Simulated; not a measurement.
# Molecular dynamics, with input and output: CH₇BFNO (part 1 of 4)

System: CH₇BFNO.
Method: RKS B3LYP/cc-pVDZ.

It belongs to a series of runs on one base structure; here: dynamics from the highest image of the converged band.

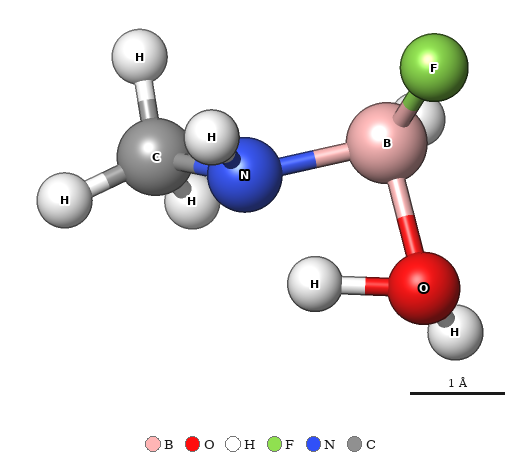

Figure 1. The input geometry (ball-and-stick view, seen at a tilt).

## Input
```yaml
crystal:
  periodic: [false, false, false]
  atoms:
    - { symbol: B, position_ang: [0.354713, 0.377638, 0.178957] }
    - { symbol: O, position_ang: [-0.533602, -0.226684, 1.418924] }
    - { symbol: H, position_ang: [-1.378442, -0.584922, 1.106898] }
    - { symbol: F, position_ang: [1.648727, -0.069082, 0.335605] }
    - { symbol: H, position_ang: [-0.195342, 0.137595, -0.877975] }
    - { symbol: "N", position_ang: [0.137453, 1.825172, 0.727803] }
    - { symbol: H, position_ang: [0.991044, 2.186659, 1.157993] }
    - { symbol: C, position_ang: [-0.509009, 2.842801, -0.103944] }
    - { symbol: H, position_ang: [-1.444006, 2.437236, -0.519542] }
    - { symbol: H, position_ang: [-0.761404, 3.736184, 0.489827] }
    - { symbol: H, position_ang: [0.123305, 3.157469, -0.953348] }
    - { symbol: H, position_ang: [-0.568838, 0.927433, 1.529899] }
basis:
  gaussian: { orbitals: cc-pVDZ }
hamiltonian:
  xc: b3lyp
md:
  timestep: 0.5
  n_steps: 200
  ensemble: nve
  temperature: 100.0
  initial_velocities: maxwell_boltzmann
  seed: 9207
```

Command:
```bash
dft run input.yaml --threads 2 --pin off --max-ram 3072MiB --backend cpu --events-out ev --progress --plain --runs-dir out
```

## The program's output
```
Engine: dft, aarch64-unknown-linux-gnu
Functional definition: B3LYP
  parameter a0 = 0.2
  parameter ax = 0.72
  parameter ac = 0.81
  exchange = (1 - a0 - ax)*slater_x + ax*b88_x + a0*exact_x
  correlation = (1 - ac)*vwn_rpa_c + ac*lyp_c
1103 factors; integrals over basis functions are off by at most 2.8e-4 eV
mean field evaluation 1: about -8076.0666 eV, gradient 6.3e1 eV
mean field evaluation 2: about -8070.3869 eV, gradient 8.3e1 eV
mean field evaluation 4: about -8083.7043 eV, gradient 2.6e0 eV
mean field evaluation 8: about -8083.7681 eV, gradient 8.6e-2 eV
mean field -8083.76806562 eV, -297.0729970368 hartree, gradient 6.4e-5 eV, S^2 0.000000; 0 other end points of the search recorded, 0 dependent functions left out
the calculation of the forces begins
reference -8083.76829211 eV, -297.0730053603 hartree; 21, 21 occupied and 84, 84 virtual orbitals, 1103 factors
md step     0: t =     0.00 fs  T =   100.0 K  F+E_penalty+E_count = -8083.76806562 eV  E_kin = 0.129260 eV  conserved = -8083.63880562 eV  (25 SCF iters)
these checks for a lower state are left out or cut short: starts, cluster_reference, orbital_swaps, neighbouring_geometries, increment
1103 factors; integrals over basis functions are off by at most 2.8e-4 eV
mean field evaluation 16: about -8083.7135 eV, gradient 7.6e-1 eV
mean field -8083.76549581 eV, -297.0729025979 hartree, gradient 7.5e-6 eV, S^2 0.000000; 0 other end points of the search recorded, 0 dependent functions left out
the calculation of the forces begins
reference -8083.76572215 eV, -297.0729109159 hartree; 21, 21 occupied and 84, 84 virtual orbitals, 1103 factors
md step     1: t =     0.50 fs  T =    98.0 K  F+E_penalty+E_count = -8083.76549581 eV  E_kin = 0.126723 eV  conserved = -8083.63877237 eV  (32 SCF iters)
[... from here on the SCF iterations and repeated set-up lines of each step are left out, up to the last step ...]
md step     2: t =     1.00 fs  T =    92.5 K  F+E_penalty+E_count = -8083.75829028 eV  E_kin = 0.119612 eV  conserved = -8083.63867825 eV  (32 SCF iters)
md step     3: t =     1.50 fs  T =    84.6 K  F+E_penalty+E_count = -8083.74792470 eV  E_kin = 0.109374 eV  conserved = -8083.63855035 eV  (31 SCF iters)
md step     4: t =     2.00 fs  T =    75.8 K  F+E_penalty+E_count = -8083.73639819 eV  E_kin = 0.097972 eV  conserved = -8083.63842661 eV  (31 SCF iters)
md step     5: t =     2.50 fs  T =    67.5 K  F+E_penalty+E_count = -8083.72564597 eV  E_kin = 0.087306 eV  conserved = -8083.63834039 eV  (31 SCF iters)
md step     6: t =     3.00 fs  T =    60.9 K  F+E_penalty+E_count = -8083.71702635 eV  E_kin = 0.078720 eV  conserved = -8083.63830645 eV  (32 SCF iters)
md step     7: t =     3.50 fs  T =    56.3 K  F+E_penalty+E_count = -8083.71109124 eV  E_kin = 0.072775 eV  conserved = -8083.63831668 eV  (31 SCF iters)
md step     8: t =     4.00 fs  T =    53.7 K  F+E_penalty+E_count = -8083.70770478 eV  E_kin = 0.069357 eV  conserved = -8083.63834741 eV  (32 SCF iters)
md step     9: t =     4.50 fs  T =    52.6 K  F+E_penalty+E_count = -8083.70640518 eV  E_kin = 0.068033 eV  conserved = -8083.63837191 eV  (31 SCF iters)
md step    10: t =     5.00 fs  T =    53.0 K  F+E_penalty+E_count = -8083.70681653 eV  E_kin = 0.068445 eV  conserved = -8083.63837193 eV  (32 SCF iters)
md step    11: t =     5.50 fs  T =    54.6 K  F+E_penalty+E_count = -8083.70893550 eV  E_kin = 0.070593 eV  conserved = -8083.63834265 eV  (32 SCF iters)
md step    12: t =     6.00 fs  T =    58.0 K  F+E_penalty+E_count = -8083.71321229 eV  E_kin = 0.074921 eV  conserved = -8083.63829130 eV  (32 SCF iters)
md step    13: t =     6.50 fs  T =    63.6 K  F+E_penalty+E_count = -8083.72044596 eV  E_kin = 0.082214 eV  conserved = -8083.63823151 eV  (32 SCF iters)
md step    14: t =     7.00 fs  T =    72.3 K  F+E_penalty+E_count = -8083.73157968 eV  E_kin = 0.093403 eV  conserved = -8083.63817700 eV  (31 SCF iters)
md step    15: t =     7.50 fs  T =    84.6 K  F+E_penalty+E_count = -8083.74749486 eV  E_kin = 0.109357 eV  conserved = -8083.63813741 eV  (30 SCF iters)
md step    16: t =     8.00 fs  T =   101.2 K  F+E_penalty+E_count = -8083.76887417 eV  E_kin = 0.130758 eV  conserved = -8083.63811629 eV  (26 SCF iters)
md step    17: t =     8.50 fs  T =   122.3 K  F+E_penalty+E_count = -8083.79615238 eV  E_kin = 0.158036 eV  conserved = -8083.63811596 eV  (31 SCF iters)
md step    18: t =     9.00 fs  T =   148.0 K  F+E_penalty+E_count = -8083.82950155 eV  E_kin = 0.191359 eV  conserved = -8083.63814304 eV  (30 SCF iters)
md step    19: t =     9.50 fs  T =   178.4 K  F+E_penalty+E_count = -8083.86875861 eV  E_kin = 0.230544 eV  conserved = -8083.63821505 eV  (30 SCF iters)
md step    20: t =    10.00 fs  T =   212.6 K  F+E_penalty+E_count = -8083.91320419 eV  E_kin = 0.274845 eV  conserved = -8083.63835952 eV  (30 SCF iters)
md step    21: t =    10.50 fs  T =   249.6 K  F+E_penalty+E_count = -8083.96120667 eV  E_kin = 0.322606 eV  conserved = -8083.63860022 eV  (30 SCF iters)
md step    22: t =    11.00 fs  T =   287.0 K  F+E_penalty+E_count = -8084.00994859 eV  E_kin = 0.371025 eV  conserved = -8083.63892312 eV  (31 SCF iters)
md step    23: t =    11.50 fs  T =   322.2 K  F+E_penalty+E_count = -8084.05571117 eV  E_kin = 0.416475 eV  conserved = -8083.63923607 eV  (30 SCF iters)
md step    24: t =    12.00 fs  T =   352.7 K  F+E_penalty+E_count = -8084.09524916 eV  E_kin = 0.455888 eV  conserved = -8083.63936140 eV  (30 SCF iters)
md step    25: t =    12.50 fs  T =   378.4 K  F+E_penalty+E_count = -8084.12825605 eV  E_kin = 0.489132 eV  conserved = -8083.63912423 eV  (30 SCF iters)
md step    26: t =    13.00 fs  T =   403.0 K  F+E_penalty+E_count = -8084.15952873 eV  E_kin = 0.520968 eV  conserved = -8083.63856037 eV  (31 SCF iters)
md step    27: t =    13.50 fs  T =   433.2 K  F+E_penalty+E_count = -8084.19798459 eV  E_kin = 0.559922 eV  conserved = -8083.63806215 eV  (30 SCF iters)
md step    28: t =    14.00 fs  T =   474.0 K  F+E_penalty+E_count = -8084.25087277 eV  E_kin = 0.612719 eV  conserved = -8083.63815349 eV  (31 SCF iters)
md step    29: t =    14.50 fs  T =   524.2 K  F+E_penalty+E_count = -8084.31658611 eV  E_kin = 0.677616 eV  conserved = -8083.63896986 eV  (30 SCF iters)
md step    30: t =    15.00 fs  T =   574.8 K  F+E_penalty+E_count = -8084.38308282 eV  E_kin = 0.743024 eV  conserved = -8083.64005840 eV  (30 SCF iters)
md step    31: t =    15.50 fs  T =   614.0 K  F+E_penalty+E_count = -8084.43441356 eV  E_kin = 0.793617 eV  conserved = -8083.64079667 eV  (30 SCF iters)
md step    32: t =    16.00 fs  T =   633.4 K  F+E_penalty+E_count = -8084.45967188 eV  E_kin = 0.818780 eV  conserved = -8083.64089190 eV  (30 SCF iters)
md step    33: t =    16.50 fs  T =   632.1 K  F+E_penalty+E_count = -8084.45744525 eV  E_kin = 0.816989 eV  conserved = -8083.64045628 eV  (30 SCF iters)
md step    34: t =    17.00 fs  T =   614.8 K  F+E_penalty+E_count = -8084.43444376 eV  E_kin = 0.794670 eV  conserved = -8083.63977387 eV  (27 SCF iters)
md step    35: t =    17.50 fs  T =   589.7 K  F+E_penalty+E_count = -8084.40137598 eV  E_kin = 0.762281 eV  conserved = -8083.63909491 eV  (30 SCF iters)
md step    36: t =    18.00 fs  T =   565.2 K  F+E_penalty+E_count = -8084.36910016 eV  E_kin = 0.730532 eV  conserved = -8083.63856836 eV  (30 SCF iters)
md step    37: t =    18.50 fs  T =   547.7 K  F+E_penalty+E_count = -8084.34618461 eV  E_kin = 0.707920 eV  conserved = -8083.63826467 eV  (30 SCF iters)
md step    38: t =    19.00 fs  T =   541.1 K  F+E_penalty+E_count = -8084.33766599 eV  E_kin = 0.699451 eV  conserved = -8083.63821503 eV  (30 SCF iters)
md step    39: t =    19.50 fs  T =   546.2 K  F+E_penalty+E_count = -8084.34447525 eV  E_kin = 0.706042 eV  conserved = -8083.63843315 eV  (30 SCF iters)
md step    40: t =    20.00 fs  T =   560.4 K  F+E_penalty+E_count = -8084.36323183 eV  E_kin = 0.724321 eV  conserved = -8083.63891091 eV  (31 SCF iters)
md step    41: t =    20.50 fs  T =   577.8 K  F+E_penalty+E_count = -8084.38648341 eV  E_kin = 0.746894 eV  conserved = -8083.63958932 eV  (30 SCF iters)
md step    42: t =    21.00 fs  T =   590.7 K  F+E_penalty+E_count = -8084.40382132 eV  E_kin = 0.763506 eV  conserved = -8083.64031565 eV  (30 SCF iters)
md step    43: t =    21.50 fs  T =   590.8 K  F+E_penalty+E_count = -8084.40451510 eV  E_kin = 0.763714 eV  conserved = -8083.64080126 eV  (30 SCF iters)
md step    44: t =    22.00 fs  T =   573.6 K  F+E_penalty+E_count = -8084.38212194 eV  E_kin = 0.741457 eV  conserved = -8083.64066473 eV  (30 SCF iters)
md step    45: t =    22.50 fs  T =   541.9 K  F+E_penalty+E_count = -8084.34013631 eV  E_kin = 0.700464 eV  conserved = -8083.63967250 eV  (30 SCF iters)
md step    46: t =    23.00 fs  T =   508.1 K  F+E_penalty+E_count = -8084.29489662 eV  E_kin = 0.656763 eV  conserved = -8083.63813348 eV  (30 SCF iters)
md step    47: t =    23.50 fs  T =   489.9 K  F+E_penalty+E_count = -8084.27025895 eV  E_kin = 0.633270 eV  conserved = -8083.63698870 eV  (30 SCF iters)
md step    48: t =    24.00 fs  T =   500.1 K  F+E_penalty+E_count = -8084.28351349 eV  E_kin = 0.646399 eV  conserved = -8083.63711450 eV  (30 SCF iters)
md step    49: t =    24.50 fs  T =   537.2 K  F+E_penalty+E_count = -8084.33278395 eV  E_kin = 0.694366 eV  conserved = -8083.63841812 eV  (30 SCF iters)
md step    50: t =    25.00 fs  T =   586.7 K  F+E_penalty+E_count = -8084.39832041 eV  E_kin = 0.758379 eV  conserved = -8083.63994174 eV  (30 SCF iters)
md step    51: t =    25.50 fs  T =   630.9 K  F+E_penalty+E_count = -8084.45629608 eV  E_kin = 0.815473 eV  conserved = -8083.64082300 eV  (30 SCF iters)
md step    52: t =    26.00 fs  T =   658.4 K  F+E_penalty+E_count = -8084.49188721 eV  E_kin = 0.851029 eV  conserved = -8083.64085820 eV  (26 SCF iters)
md step    53: t =    26.50 fs  T =   667.5 K  F+E_penalty+E_count = -8084.50310581 eV  E_kin = 0.862784 eV  conserved = -8083.64032152 eV  (30 SCF iters)
md step    54: t =    27.00 fs  T =   663.5 K  F+E_penalty+E_count = -8084.49724468 eV  E_kin = 0.857662 eV  conserved = -8083.63958284 eV  (30 SCF iters)
md step    55: t =    27.50 fs  T =   654.8 K  F+E_penalty+E_count = -8084.48532548 eV  E_kin = 0.846412 eV  conserved = -8083.63891313 eV  (30 SCF iters)
md step    56: t =    28.00 fs  T =   649.3 K  F+E_penalty+E_count = -8084.47772176 eV  E_kin = 0.839259 eV  conserved = -8083.63846286 eV  (30 SCF iters)
md step    57: t =    28.50 fs  T =   652.4 K  F+E_penalty+E_count = -8084.48156458 eV  E_kin = 0.843265 eV  conserved = -8083.63829955 eV  (30 SCF iters)
md step    58: t =    29.00 fs  T =   666.1 K  F+E_penalty+E_count = -8084.49949424 eV  E_kin = 0.861052 eV  conserved = -8083.63844234 eV  (30 SCF iters)
md step    59: t =    29.50 fs  T =   688.8 K  F+E_penalty+E_count = -8084.52926555 eV  E_kin = 0.890385 eV  conserved = -8083.63888091 eV  (30 SCF iters)
md step    60: t =    30.00 fs  T =   715.1 K  F+E_penalty+E_count = -8084.56394945 eV  E_kin = 0.924381 eV  conserved = -8083.63956808 eV  (30 SCF iters)
md step    61: t =    30.50 fs  T =   736.8 K  F+E_penalty+E_count = -8084.59281948 eV  E_kin = 0.952431 eV  conserved = -8083.64038897 eV  (30 SCF iters)
md step    62: t =    31.00 fs  T =   744.5 K  F+E_penalty+E_count = -8084.60339327 eV  E_kin = 0.962286 eV  conserved = -8083.64110688 eV  (30 SCF iters)
md step    63: t =    31.50 fs  T =   730.3 K  F+E_penalty+E_count = -8084.58533041 eV  E_kin = 0.943983 eV  conserved = -8083.64134741 eV  (30 SCF iters)
md step    64: t =    32.00 fs  T =   692.7 K  F+E_penalty+E_count = -8084.53615806 eV  E_kin = 0.895410 eV  conserved = -8083.64074800 eV  (30 SCF iters)
md step    65: t =    32.50 fs  T =   639.8 K  F+E_penalty+E_count = -8084.46628816 eV  E_kin = 0.826947 eV  conserved = -8083.63934083 eV  (30 SCF iters)
md step    66: t =    33.00 fs  T =   587.9 K  F+E_penalty+E_count = -8084.39776817 eV  E_kin = 0.759912 eV  conserved = -8083.63785657 eV  (31 SCF iters)
md step    67: t =    33.50 fs  T =   553.7 K  F+E_penalty+E_count = -8084.35306274 eV  E_kin = 0.715744 eV  conserved = -8083.63731901 eV  (31 SCF iters)
md step    68: t =    34.00 fs  T =   543.3 K  F+E_penalty+E_count = -8084.34025424 eV  E_kin = 0.702214 eV  conserved = -8083.63803989 eV  (31 SCF iters)
md step    69: t =    34.50 fs  T =   548.7 K  F+E_penalty+E_count = -8084.34858115 eV  E_kin = 0.709294 eV  conserved = -8083.63928726 eV  (31 SCF iters)
md step    70: t =    35.00 fs  T =   556.0 K  F+E_penalty+E_count = -8084.35878747 eV  E_kin = 0.718669 eV  conserved = -8083.64011799 eV  (26 SCF iters)
md step    71: t =    35.50 fs  T =   554.6 K  F+E_penalty+E_count = -8084.35703460 eV  E_kin = 0.716847 eV  conserved = -8083.64018713 eV  (29 SCF iters)
md step    72: t =    36.00 fs  T =   542.3 K  F+E_penalty+E_count = -8084.34072230 eV  E_kin = 0.700995 eV  conserved = -8083.63972721 eV  (30 SCF iters)
md step    73: t =    36.50 fs  T =   523.4 K  F+E_penalty+E_count = -8084.31570761 eV  E_kin = 0.676587 eV  conserved = -8083.63912086 eV  (29 SCF iters)
md step    74: t =    37.00 fs  T =   504.5 K  F+E_penalty+E_count = -8084.29073713 eV  E_kin = 0.652112 eV  conserved = -8083.63862464 eV  (31 SCF iters)
md step    75: t =    37.50 fs  T =   491.3 K  F+E_penalty+E_count = -8084.27335813 eV  E_kin = 0.635023 eV  conserved = -8083.63833500 eV  (30 SCF iters)
md step    76: t =    38.00 fs  T =   487.3 K  F+E_penalty+E_count = -8084.26815025 eV  E_kin = 0.629892 eV  conserved = -8083.63825817 eV  (30 SCF iters)
md step    77: t =    38.50 fs  T =   493.6 K  F+E_penalty+E_count = -8084.27639940 eV  E_kin = 0.638020 eV  conserved = -8083.63837894 eV  (30 SCF iters)
md step    78: t =    39.00 fs  T =   508.7 K  F+E_penalty+E_count = -8084.29622377 eV  E_kin = 0.657533 eV  conserved = -8083.63869085 eV  (30 SCF iters)
md step    79: t =    39.50 fs  T =   528.8 K  F+E_penalty+E_count = -8084.32269714 eV  E_kin = 0.683512 eV  conserved = -8083.63918470 eV  (29 SCF iters)
md step    80: t =    40.00 fs  T =   548.0 K  F+E_penalty+E_count = -8084.34813397 eV  E_kin = 0.708331 eV  conserved = -8083.63980304 eV  (29 SCF iters)
md step    81: t =    40.50 fs  T =   559.2 K  F+E_penalty+E_count = -8084.36320127 eV  E_kin = 0.722822 eV  conserved = -8083.64037923 eV  (29 SCF iters)
md step    82: t =    41.00 fs  T =   556.3 K  F+E_penalty+E_count = -8084.35968202 eV  E_kin = 0.719064 eV  conserved = -8083.64061847 eV  (29 SCF iters)
md step    83: t =    41.50 fs  T =   537.5 K  F+E_penalty+E_count = -8084.33496423 eV  E_kin = 0.694740 eV  conserved = -8083.64022420 eV  (29 SCF iters)
md step    84: t =    42.00 fs  T =   508.2 K  F+E_penalty+E_count = -8084.29611691 eV  E_kin = 0.656898 eV  conserved = -8083.63921845 eV  (29 SCF iters)
md step    85: t =    42.50 fs  T =   480.2 K  F+E_penalty+E_count = -8084.25892758 eV  E_kin = 0.620741 eV  conserved = -8083.63818659 eV  (31 SCF iters)
md step    86: t =    43.00 fs  T =   465.0 K  F+E_penalty+E_count = -8084.23894245 eV  E_kin = 0.601001 eV  conserved = -8083.63794169 eV  (29 SCF iters)
md step    87: t =    43.50 fs  T =   465.0 K  F+E_penalty+E_count = -8084.23978554 eV  E_kin = 0.601076 eV  conserved = -8083.63870935 eV  (29 SCF iters)
md step    88: t =    44.00 fs  T =   472.0 K  F+E_penalty+E_count = -8084.25002653 eV  E_kin = 0.610171 eV  conserved = -8083.63985536 eV  (26 SCF iters)
md step    89: t =    44.50 fs  T =   473.2 K  F+E_penalty+E_count = -8084.25220968 eV  E_kin = 0.611645 eV  conserved = -8083.64056515 eV  (30 SCF iters)
md step    90: t =    45.00 fs  T =   459.7 K  F+E_penalty+E_count = -8084.23479476 eV  E_kin = 0.594256 eV  conserved = -8083.64053851 eV  (29 SCF iters)
md step    91: t =    45.50 fs  T =   431.0 K  F+E_penalty+E_count = -8084.19713085 eV  E_kin = 0.557144 eV  conserved = -8083.63998648 eV  (29 SCF iters)
md step    92: t =    46.00 fs  T =   392.7 K  F+E_penalty+E_count = -8084.14686745 eV  E_kin = 0.507605 eV  conserved = -8083.63926211 eV  (29 SCF iters)
md step    93: t =    46.50 fs  T =   352.9 K  F+E_penalty+E_count = -8084.09481632 eV  E_kin = 0.456207 eV  conserved = -8083.63860929 eV  (29 SCF iters)
md step    94: t =    47.00 fs  T =   319.5 K  F+E_penalty+E_count = -8084.05108929 eV  E_kin = 0.412959 eV  conserved = -8083.63813071 eV  (29 SCF iters)
md step    95: t =    47.50 fs  T =   298.2 K  F+E_penalty+E_count = -8084.02326809 eV  E_kin = 0.385414 eV  conserved = -8083.63785400 eV  (29 SCF iters)
md step    96: t =    48.00 fs  T =   292.4 K  F+E_penalty+E_count = -8084.01576799 eV  E_kin = 0.377973 eV  conserved = -8083.63779529 eV  (29 SCF iters)
md step    97: t =    48.50 fs  T =   302.9 K  F+E_penalty+E_count = -8084.02948973 eV  E_kin = 0.391508 eV  conserved = -8083.63798204 eV  (31 SCF iters)
md step    98: t =    49.00 fs  T =   327.2 K  F+E_penalty+E_count = -8084.06140670 eV  E_kin = 0.422967 eV  conserved = -8083.63843931 eV  (30 SCF iters)
md step    99: t =    49.50 fs  T =   359.9 K  F+E_penalty+E_count = -8084.10430034 eV  E_kin = 0.465154 eV  conserved = -8083.63914680 eV  (30 SCF iters)
md step   100: t =    50.00 fs  T =   392.5 K  F+E_penalty+E_count = -8084.14729812 eV  E_kin = 0.507321 eV  conserved = -8083.63997691 eV  (29 SCF iters)
md step   101: t =    50.50 fs  T =   415.8 K  F+E_penalty+E_count = -8084.17811077 eV  E_kin = 0.537466 eV  conserved = -8083.64064518 eV  (29 SCF iters)
md step   102: t =    51.00 fs  T =   423.0 K  F+E_penalty+E_count = -8084.18755599 eV  E_kin = 0.546798 eV  conserved = -8083.64075772 eV  (29 SCF iters)
md step   103: t =    51.50 fs  T =   414.1 K  F+E_penalty+E_count = -8084.17536335 eV  E_kin = 0.535298 eV  conserved = -8083.64006500 eV  (29 SCF iters)
md step   104: t =    52.00 fs  T =   398.0 K  F+E_penalty+E_count = -8084.15331782 eV  E_kin = 0.514473 eV  conserved = -8083.63884470 eV  (29 SCF iters)
md step   105: t =    52.50 fs  T =   388.8 K  F+E_penalty+E_count = -8084.14047947 eV  E_kin = 0.502540 eV  conserved = -8083.63793949 eV  (30 SCF iters)
md step   106: t =    53.00 fs  T =   396.5 K  F+E_penalty+E_count = -8084.15063553 eV  E_kin = 0.512569 eV  conserved = -8083.63806663 eV  (26 SCF iters)
```

Timing: the B3LYP/cc-pVDZ dynamics run behind this (12 atoms in its input) needed 9.3 min of wall time on 2 threads of Arm Neoverse V2, with a peak memory of 0.21 GiB. The host was shared, and the program was a development build.
